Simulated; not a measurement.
AsH8NSi2

Input file:

```
crystal:
  periodic: [false, false, false]
  atoms:
    - { symbol: "N", position_ang: [-0.89, 1.593, 0.7251] }
    - { symbol: Si, position_ang: [-0.7059, -0.0018, 0.0313] }
    - { symbol: Si, position_ang: [1.1928, -0.8415, 0.7641] }
    - { symbol: As, position_ang: [-0.5645, 0.1399, -2.2872] }
    - { symbol: H, position_ang: [-1.0179, 1.517, 1.7307] }
    - { symbol: H, position_ang: [-1.8673, 1.9893, 0.3719] }
    - { symbol: H, position_ang: [-1.7852, -0.8679, 0.4501] }
    - { symbol: H, position_ang: [1.4564, -2.1703, 0.2077] }
    - { symbol: H, position_ang: [1.1933, -0.9042, 2.2879] }
    - { symbol: H, position_ang: [2.334, 0.0304, 0.3801] }
    - { symbol: H, position_ang: [-0.0741, -1.3199, -2.3817] }
    - { symbol: H, position_ang: [0.8055, 0.7811, -2.246] }
basis:
  gaussian: { orbitals: def2-SVP }
hamiltonian:
  xc: pbe0
  dispersion: d4
relax:
  f_tol: 0.02
  max_steps: 50
output:
  orbitals: {}
```

Launched as:

```sh
dft run input.yaml --threads 2 --pin off --max-ram 3072MiB --backend cpu --events-out ev --progress --plain --runs-dir out
```

The fields are those of the run's last geometry, not of the input's.

These are results of RKS PBE0-D4/def2-SVP, not measurements.

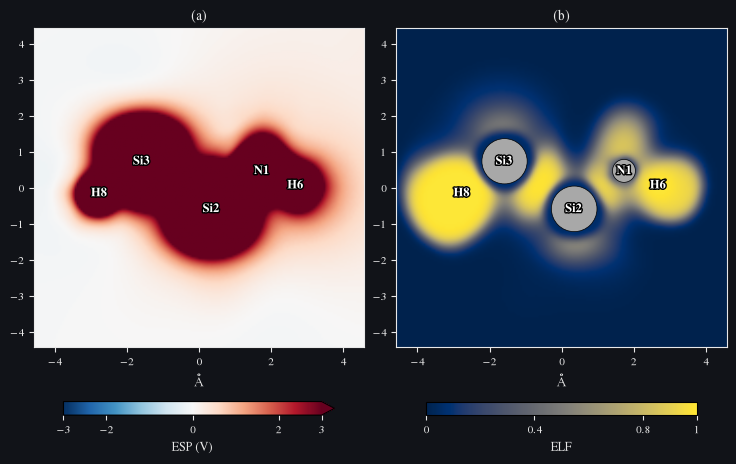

Figure 1. (a) molecular electrostatic potential; (b) electron localisation function on the plane of atoms N1, Si2 and Si3. Grey discs cover the atomic cores in the ELF map.

**What do the fields say about this system?**

Atoms in the plane: N, Si and H.
Si–N (1.74 Å): the ELF peaks at about 0.90 between the atoms (a polar covalent bond).
Si–Si (2.34 Å): the ELF peaks at about 1 between the atoms; a shared electron pair.
N–H (1.02 Å): the ELF climbs to about 1 towards the hydrogen, as it does in any bond to H: an ordinary covalent bond to hydrogen.
Si–H (1.50 Å): the ELF climbs to about 1 towards the hydrogen.
The potential has no marked negative region in this plane.

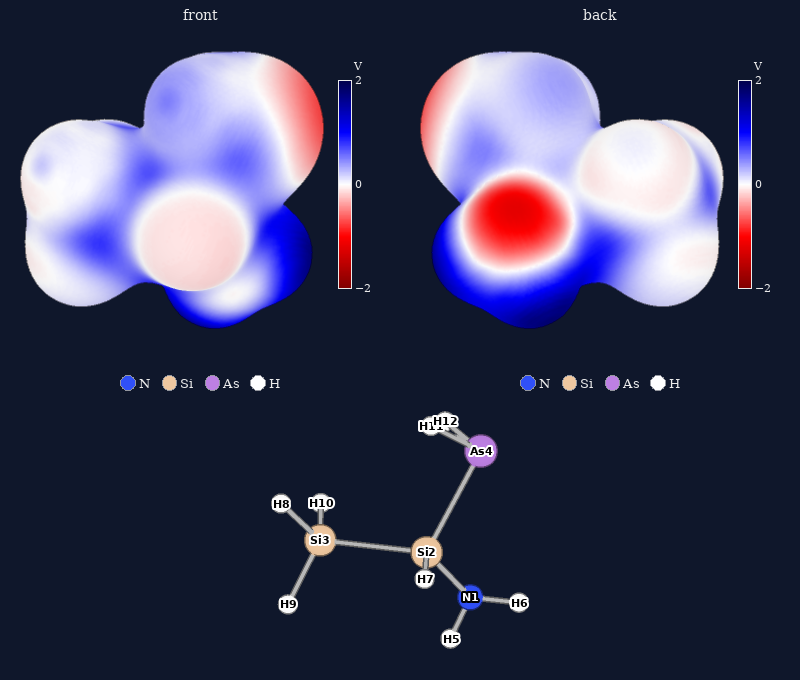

Figure 2. The molecular electrostatic potential painted on the density surface at 0.002 e/bohr³, seen from the front and from behind; the colour scale runs from red (negative) to blue (positive). The bare structure is drawn below in the same view.

**Which sites attract a positive test charge, and which a negative one?**

A positive charge is drawn to the negative regions and a negative charge to the positive ones. The most negative region (about −1.1 V) lies over N1, the most positive (about +1.7 V) over H5 and H6. N1 is a likely acceptor of a hydrogen bond.

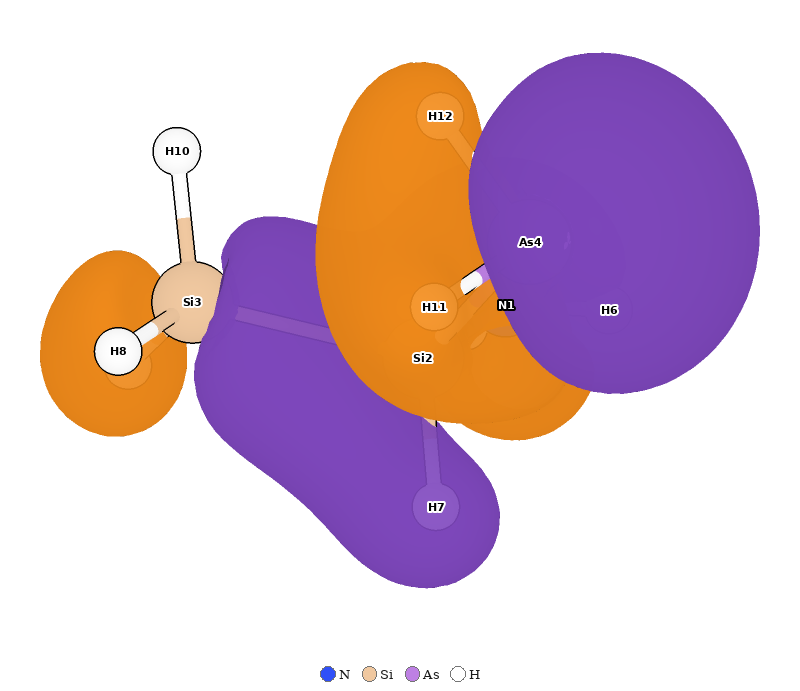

Figure 3. The HOMO at ±0.06 Å⁻³ᐟ² (orange and purple are the two phases), seen from one side.

**Where does this orbital lie, and at what energy?**

By Hirshfeld shares it lies mainly on As4 (about 55 %), Si2 (about 15 %), N1 (about 10 %) and Si3 (about 5 %). Its energy is −7.05 eV.

The PBE0-D4/def2-SVP relaxation behind this (12 atoms in its input) took 2.1 min of wall time on 2 threads of AMD EPYC 7571, with a peak memory of 0.35 GiB. The host was shared, so the time is rough. The program was a development build.
